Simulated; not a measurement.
# Single-point calculation, with input and output: MgC

- system: MgC (P2₁/m, 4 atoms in the cell)
- method: DFT PBE, scalar-relativistic, plane waves, PAW, spin-polarised

The structure was made by swapping elements on the sites of another compound; it need not be a known phase. It belongs to a series of runs on one base structure; here: the structure that the rattled CrB type (Cmcm, No. 63) fell into. Figures and captions count atoms from 1; the log counts them from 0 in places.

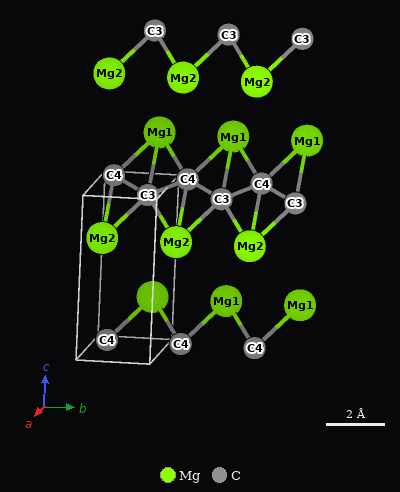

Figure 1. The input geometry (ball-and-stick view of the cell of the calculation, repeated 1 × 3 × 2, seen slightly off an axis; atoms are numbered from 1 in the order of the input).

### Input
```yaml
crystal:
  lattice:
    - [3.4967814579, 0.0, 0.0]
    - [0.0, 2.6184172815, 0.0]
    - [-1.1072884609, 0.0, 5.6085771753]
  atoms:
    - { symbol: Mg, position: [0.1257495862, 0.75, 0.2712906835] }
    - { symbol: Mg, position: [0.8742504138, 0.25, 0.7287093165] }
    - { symbol: C, position: [0.5545804953, 0.75, 0.9540467269], spin: 1.0 }
    - { symbol: C, position: [0.4454195047, 0.25, 0.0459532731], spin: 1.0 }
basis:
  ecutwfc: 420
kpoints:
  mp_grid: { grid: [6, 6, 4] }
hamiltonian:
  xc: pbe
scf:
  occupations: { method: gaussian, width: 0.1 }
  lower_state_search: "off"
output:
  forces: true
  stress: true
  eigenvalues: true
  populations: true
magnetization:
  spin_polarized: true
```

Launched with:
```bash
dft run input.yaml --threads 1 --pin off --max-ram 2560MiB --backend cpu --events-out ev --progress --plain --runs-dir out
```

### Log
```
Engine: dft, aarch64-unknown-linux-gnu
Pseudopotentials: kind: paw
Pseudopotential: Mg, paw, valence charge 10, recommended cutoff 420 eV (normal), Mg.paw
Pseudopotential: C, paw, valence charge 4, recommended cutoff 420 eV (normal), C.paw
Functional definition: PBE
  parameter kappa = 0.804
  parameter beta = 0.06672455060314922
  exchange = pbe_x(kappa = kappa, mu = beta*pi^2/3)
  correlation = pbe_c(beta = beta)
Crystal: 4 atoms, lattice volume = 51.352 Å³
Basis set: ecut = 420 eV, 1007 PW (Γ), exchange–correlation on 48×36×80 points (8 copies of the dense FFT grid, shifted against one another)
Bands: 19, of which v1, the nominal top of the filled ones, is band 14 counted from 1 (13 counted from 0)
Symmetry: 4 space group operations
Space group: P21/m (ITA 11), of the structure as read, at distance tolerance 3.7e-5 Å
Magnetic group: BNS 11.50 (UNI 57), of the structure as read, at distance tolerance 3.7e-5 Å
k-points: 56 of 144
Non-local potential: Mg, projectors of the file, l = 0: 3, l = 1: 2, l = 2: 1
Non-local potential: C, projectors of the file, l = 0: 2, l = 1: 2, l = 2: 1
PAW form: soft (Blöchl's): semilocal exchange-correlation on the pseudo side does not see the compensation charge
PAW one-centre angular grid: Mg, 110 points (default); XC on 64 Gauss nodes
PAW one-centre angular grid: C, 110 points (default); XC on 64 Gauss nodes
Initial density: superposition of atomic densities (chi_scale 0.1, normalization cell, long waves kept (reshape's long-wave potential 0.28 eV rms))
Starting moments: Σ|m| = 2 μB on 2 of 4 sites
Initial wavefunctions: pseudopotential atomic-orbital guess
Functional: x = pbe(κ = 0.804, μ = 0.2195149727645171), c = pbe(β = 0.06672455060314922)
SCF iter   1: F=—  HF=-4347.310584 eV  |F-HF|=—  |Δ(HF+E_count)|=         —  Δρ=5.38e-2 (↑4.06e-2 ↓5.38e-2)  dr2=1.26e0  dr2_m=7.01e-1  M=0.027 μB ∫|m|=0.317 μB  β_m=0.30  ethr=3.10e-3  ⟨swp⟩=5.0  Hψ=9897  notcnv=0
preconditioner: auto → none  [insulator: Δε(μ)=0.121 eV  Ē_g=11.241 eV  σ=0.100 eV  W_gap=0.57  n_scr=12 (ndim 8)  ℏωp=18.0 eV  f_vac=0.000  D(μ)=0.31/eV (n_scr^D=0)  ε∞_Penn≈3.5]
SCF iter   2: F=—  HF=-4347.390875 eV  |F-HF|=—  |Δ(HF+E_count)|=   8.03e-2  Δρ=3.59e-2 (↑2.96e-2 ↓3.59e-2)  dr2=4.33e-1  dr2_m=3.71e-1  M=0.017 μB ∫|m|=0.248 μB  β_m=0.30  ethr=3.10e-3  ⟨swp⟩=2.0  Hψ=3464  notcnv=0  defer=87
SCF iter   3: F=—  HF=-4347.489596 eV  |F-HF|=—  |Δ(HF+E_count)|=   9.87e-2  Δρ=2.09e-2 (↑2.09e-2 ↓2.02e-2)  dr2=1.74e-2  dr2_m=1.92e-1  M=0.017 μB ∫|m|=0.197 μB  β_m=0.30  ethr=1.55e-3  ⟨swp⟩=2.1  Hψ=3167  notcnv=0  defer=94
SCF iter   4: F=—  HF=-4347.572282 eV  |F-HF|=—  |Δ(HF+E_count)|=   8.27e-2  Δρ=1.51e-2 (↑1.51e-2 ↓1.45e-2)  dr2=3.22e-3  dr2_m=1.02e-1  M=0.014 μB ∫|m|=0.154 μB  β_m=0.30  ethr=6.22e-5  ⟨swp⟩=1.2  Hψ=2923  notcnv=0  defer=92
SCF iter   5: F=—  HF=-4347.615208 eV  |F-HF|=—  |Δ(HF+E_count)|=   4.29e-2  Δρ=1.08e-2 (↑1.08e-2 ↓1.07e-2)  dr2=3.50e-4  dr2_m=5.44e-2  M=0.013 μB ∫|m|=0.120 μB  β_m=0.30  ethr=1.15e-5  ⟨swp⟩=2.0  Hψ=2674  notcnv=0  defer=92
SCF iter   6: F=—  HF=-4347.637092 eV  |F-HF|=—  |Δ(HF+E_count)|=   2.19e-2  Δρ=7.92e-3 (↑7.92e-3 ↓7.89e-3)  dr2=7.02e-6  dr2_m=2.94e-2  M=0.011 μB ∫|m|=0.094 μB  β_m=0.30  ethr=1.25e-6  ⟨swp⟩=2.7  Hψ=3740  notcnv=0  defer=92
SCF iter   7: F=—  HF=-4347.648778 eV  |F-HF|=—  |Δ(HF+E_count)|=   1.17e-2  Δρ=5.85e-3 (↑5.85e-3 ↓5.85e-3)  dr2=3.15e-6  dr2_m=1.61e-2  M=0.009 μB ∫|m|=0.074 μB  β_m=0.30  ethr=2.51e-8  ⟨swp⟩=3.6  Hψ=3850  notcnv=0  defer=92
Mixer restart at iter 7: flushing history
spin-set hold released at iteration 7 (site moments contracting): the magnetisation degrees of freedom join the quasi-Newton model from the next iteration; the mixer history was flushed
SCF iter   8: F=—  HF=-4347.655168 eV  |F-HF|=—  |Δ(HF+E_count)|=   6.39e-3  Δρ=4.35e-3 (↑4.35e-3 ↓4.35e-3)  dr2=1.75e-6  dr2_m=8.91e-3  M=0.007 μB ∫|m|=0.058 μB  β_m=0.65  ethr=1.12e-8  ⟨swp⟩=4.1  Hψ=4365  notcnv=0  defer=92
SCF iter   9: F=—  HF=-4347.663297 eV  |F-HF|=—  |Δ(HF+E_count)|=   8.13e-3  Δρ=2.88e-4 (↑2.88e-4 ↓2.83e-4)  dr2=2.84e-7  dr2_m=3.84e-5  M=0.000 μB ∫|m|=0.007 μB  β_m=0.82  ethr=6.25e-9  ⟨swp⟩=4.5  Hψ=4968  notcnv=0  defer=92
SCF iter  10: F=—  HF=-4347.663395 eV  |F-HF|=—  |Δ(HF+E_count)|=   9.78e-5  Δρ=9.06e-5 (↑9.06e-5 ↓8.73e-5)  dr2=4.12e-7  dr2_m=3.71e-6  M=0.000 μB ∫|m|=0.002 μB  β_m=0.91  ethr=1.01e-9  ⟨swp⟩=3.6  Hψ=4572  notcnv=0  defer=92
SCF iter  11: F=—  HF=-4347.663404 eV  |F-HF|=—  |Δ(HF+E_count)|=   9.64e-6  Δρ=2.31e-5 (↑2.04e-5 ↓2.31e-5)  dr2=4.04e-6  dr2_m=1.29e-8  M=0.000 μB ∫|m|=0.000 μB  β_m=0.64  ethr=1.01e-9  ⟨swp⟩=3.0  Hψ=3910  notcnv=0  defer=92
iter 12 did not close the SCF: its close was put off for a magnetic moment that had not settled (scf_convergence_deferred on its scf_iter line)
SCF iter  12: F=-4347.663403 eV  HF=-4347.663403 eV  |F-HF|=1.14e-8  |Δ(HF+E_count)|=   9.97e-7  Δρ=6.43e-6 (↑6.43e-6 ↓6.30e-6)  dr2=6.96e-8  dr2_m=1.31e-8  M=0.000 μB ∫|m|=0.000 μB  β_m=0.59  ethr=3.57e-10  ⟨swp⟩=7.3  Hψ=9903  notcnv=0
iter 13 did not close the SCF: its close was put off for a magnetic moment that had not settled (scf_convergence_deferred on its scf_iter line)
SCF iter  13: F=-4347.663403 eV  HF=-4347.663403 eV  |F-HF|=1.79e-8  |Δ(HF+E_count)|=   2.84e-8  Δρ=3.02e-6 (↑2.90e-6 ↓3.02e-6)  dr2=1.26e-10  dr2_m=4.11e-9  M=0.000 μB ∫|m|=0.000 μB  β_m=0.76  ethr=2.49e-10  ⟨swp⟩=2.4  Hψ=6572  notcnv=0
iter 14 did not close the SCF: its close was put off for a magnetic moment that had not settled (scf_convergence_deferred on its scf_iter line)
SCF iter  14: F=-4347.663403 eV  HF=-4347.663403 eV  |F-HF|=9.41e-10  |Δ(HF+E_count)|=   2.44e-8  Δρ=5.99e-7 (↑5.84e-7 ↓5.99e-7)  dr2=1.25e-11  dr2_m=1.62e-10  M=0.000 μB ∫|m|=0.000 μB  β_m=0.86  ethr=1.00e-12  ⟨swp⟩=1.0  Hψ=6547  notcnv=0
SCF iter  15: F=-4347.663403 eV  HF=-4347.663403 eV  |F-HF|=6.37e-11  |Δ(HF+E_count)|=   1.40e-9  Δρ=1.61e-7 (↑1.59e-7 ↓1.61e-7)  dr2=1.72e-12  dr2_m=1.17e-11  M=0.000 μB ∫|m|=0.000 μB  ethr=1.00e-12  ⟨swp⟩=1.0  Hψ=5324  notcnv=0
WARN: the starting moments were not kept: the SCF closed with an absolute magnetisation of 8.1e-6 μB, where they sum to 2 μB in size (2 sites). That is at most 0.1 of that sum. Measured as dr2_m measures the in/out step, that magnetisation stands 5.5e-12 eV from none, at or under the dr2_threshold of 1.0e-7 eV: it is no larger than a step whose dr2_m would equal this threshold. The system may hold no moment; this SCF shows only that its start led to no more than that. To try another start: raise the starting moments (crystal.atoms[].spin, magnetization.per_species, magnetization.initial_magnetization, or on a non-collinear deck that types none of these the spinor_matrix: blocks that start its atoms; where the total moment is fixed, keep their sum and leave initial_magnetization as it is; typed ones take the place of any that the run laid by itself, positive ones on a crystal's lanthanoids without a Hubbard term where scf.initial_density.shell_occupations: [] is typed) or, if the notice of its spin-set hold's release reads "site moments contracting" or "site moments show no strong build", lengthen the hold (scf.mixing.spin_hold: { on: { confirm: 4 } }). Each may lead to a state that holds a moment. A second SCF, from the converged charge density, with the starting moments and any scf.initial_density.shell_occupations laid on it anew, would have followed, and was not run: the deck does not ask for one (magnetization.retry_lost_moments is false, the default). To let it run, set magnetization.retry_lost_moments: true and run the deck again, where that key's refused combinations let it; where memory then withholds it, that run's warning says so.
SCF 1 converged in 15 iterations: F = -4347.663403 eV  dr2 = 1.72e-12
  greatest PAW one-centre occupation: 1.000 electrons in one spin orbital (limit 2), on the Mg atom at site 1 (counted from 0), in its partial waves of l = 0
```

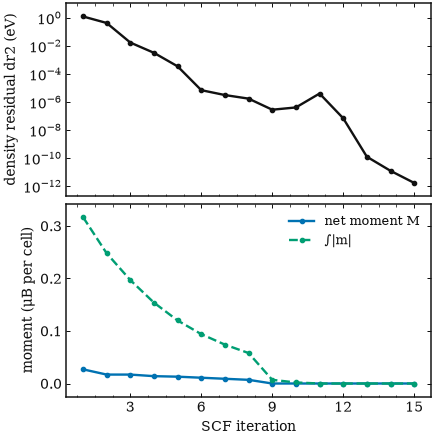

Figure 2. Convergence of the self-consistent field: density residual dr2 and magnetic moment against the SCF iteration. The residual comes down, with one marked jump up, by a factor of about 10, at step 11. The net moment stays at 0.0 μB per cell, and ∫|m| falls to zero.

```
SCF converged after 15 iterations
Magnetization: 0.0000 μB (14.0000 up, 14.0000 down)
Absolute magnetization: 0.0000 μB (∫|ρ↑−ρ↓|, with the PAW one-centre terms)
Spin contamination: 0.0000 ħ² per cell (⟨S²⟩ above its minimum at these occupations)
Per-site moments (μB) at R_I (Å): [(-1.9668543012657331e-7, 0.9389123020009565), (-1.9668542998908181e-7, 0.9389123020009565), (5.175058144046455e-8, 0.6137084434590255), (5.175058141999376e-8, 0.6137084434590255)]
Free energy (F): -4347.663403 eV
Harris-Foulkes:  -4347.663403 eV  (|F-HF|=6.37e-11)
Internal energy: -4347.662538 eV  (E = F + TS)
E sigma→0 (E₀):  -4347.662971 eV
Entropy (-TS):   -0.000866 eV (-0.216 meV/atom)
Fermi energy:    8.302027 eV
--- Per-component energies (eV) ---
  E_band       = -667.528738
  E_kinetic    = 329.808677
  E_local      = -3353.276544  (includes V_loc(G=0)·N_el)
  E_nonlocal   = 244.435063
  E_hartree    = 1186.576269
  E_xc         = -154.254261
  E_vxc        = -194.201760  (∫ρ·V_xc dr)
  E_paw        = -782.084701  (= ΣΔE_a)
  E_vpaw       = -67.446711  (= ΣTr[D̂ρ^β])
  E_aug_tail   = 0.000013  (compensation charges beyond the density's cutoff)
  E_ewald      = -1818.867054
  E_smearing   = -0.000866  (= −TS)
  E_closure    = 0.000000  (closes the sum)
  Σ components = -4347.663403   (vs F -4347.663403, Δ=0.00e0)
--- Forces (eV/Å), atoms counted from 1 ---
  atom   1  Mg     0.02075164     0.00000000     0.14553095
  atom   2  Mg    -0.02075164    -0.00000000    -0.14553095
  atom   3  C      0.11266066     0.00000000     0.13118891
  atom   4  C     -0.11266066    -0.00000000    -0.13118891
  max |Σ_I F_I| component: 2.78e-17 eV/Å
--- Stress (GPa, compression-positive) ---
        1.508375      -0.000000       0.251134
       -0.000000      -1.886501       0.000000
        0.251134       0.000000       0.788430
  P = ⅓ Tr σ = 0.1368 GPa (1.368 kbar)
--- Band table (eV; the first three rows and the last of 112) ---
  k-point 0 ↑: bands = ["-67.7766", "-67.7749", "-34.5563", "-34.5520", "-34.5028", "-34.4826", "-34.4771", "-34.4742", "-8.8461", "0.5032", "2.7136", "2.7920", "2.8752", "7.1535", "10.7675", "11.4415", "13.6870", "14.1779", "15.3064"]
  k-point 1 ↑: bands = ["-67.7763", "-67.7751", "-34.5556", "-34.5525", "-34.5004", "-34.4853", "-34.4767", "-34.4746", "-8.8380", "0.1299", "2.6761", "2.7918", "3.8138", "6.7738", "9.9369", "12.0202", "13.3918", "14.1567", "15.2019"]
  k-point 2 ↑: bands = ["-67.7760", "-67.7755", "-34.5543", "-34.5536", "-34.4963", "-34.4895", "-34.4761", "-34.4752", "-8.8298", "-0.1397", "2.6730", "2.7919", "5.4752", "5.5057", "9.3581", "12.3273", "13.3989", "14.1929", "15.1162"]
  k-point 55 ↓: bands = ["-67.7614", "-67.7614", "-34.6080", "-34.6080", "-34.5443", "-34.5443", "-34.4785", "-34.4785", "-4.5938", "-4.5938", "3.5833", "3.5833", "5.7768", "5.7768", "10.3039", "10.3039", "13.0151", "13.0151", "14.9098"]
--- Löwdin populations: 4 sites ---
  site symbol       q [e]    m [muB]
     0     Mg      8.9727    -0.0000
     1     Mg      8.9727    -0.0000
     2      C      4.7855     0.0000
     3      C      4.7855     0.0000
  spilling = 0.017271 (of n_electrons = 28.000000)
```

### File populations.tsv
```
# site	symbol	l	j	q_up	q_dn
# orbitals = lowdin
# n_electrons = 28.000000
# spilling = 0.017271
0	Mg	0_2S	-	0.998278	0.998278
0	Mg	0_3S	-	0.488153	0.488153
0	Mg	1_2P	-	2.999903	2.999903
1	Mg	0_2S	-	0.998278	0.998278
1	Mg	0_3S	-	0.488153	0.488153
1	Mg	1_2P	-	2.999903	2.999903
2	C	0_2S	-	0.607720	0.607720
2	C	1_2P	-	1.785051	1.785050
3	C	0_2S	-	0.607720	0.607720
3	C	1_2P	-	1.785051	1.785050
```

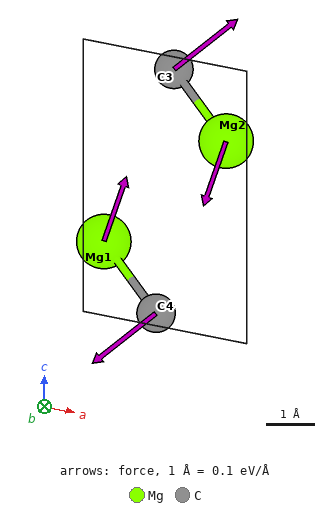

Figure 3. Forces on the atoms as pink arrows (ball-and-stick view of the cell of the calculation, along the b axis; atoms are numbered from 1 in the order of the input). The largest act on C3, C4 (0.17 eV/Å); Mg1, Mg2 (0.15 eV/Å). The geometry is not a stationary point of this energy.

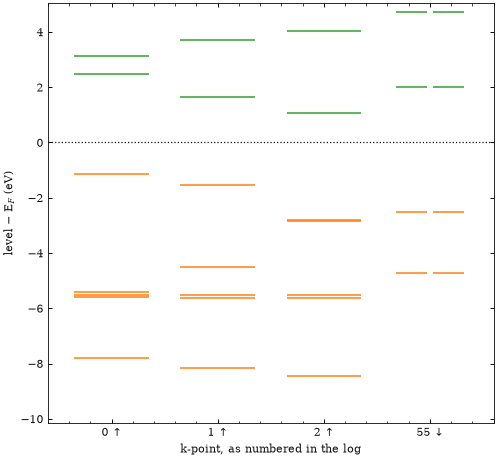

Figure 4. Kohn–Sham levels near the Fermi level (dotted) at the few k-points that the log prints; levels within 0.02 eV of each other stand side by side. The system is metallic on the full mesh.

### Summary

- outcome: converged
- space group (tolerance 0.01 Å): P2₁/m (11)
- electrons treated: 28
- free energy: −4347.6634 eV
- Fermi energy: 8.302 eV
- gap on the k-point mesh: none (metallic)
- net moment of the cell: 0.00 μB
- integrated absolute moment: 0.00 μB
- pressure: 0.14 GPa
- largest force (length of the vector): 0.173 eV/Å
- hardware: 1 thread of Arm Neoverse V2, 24 GiB of memory available, shared host
- wall time: 8.6 s
- peak memory: 0.34 GiB

### Notes

The program warns: some starting moments were not kept.
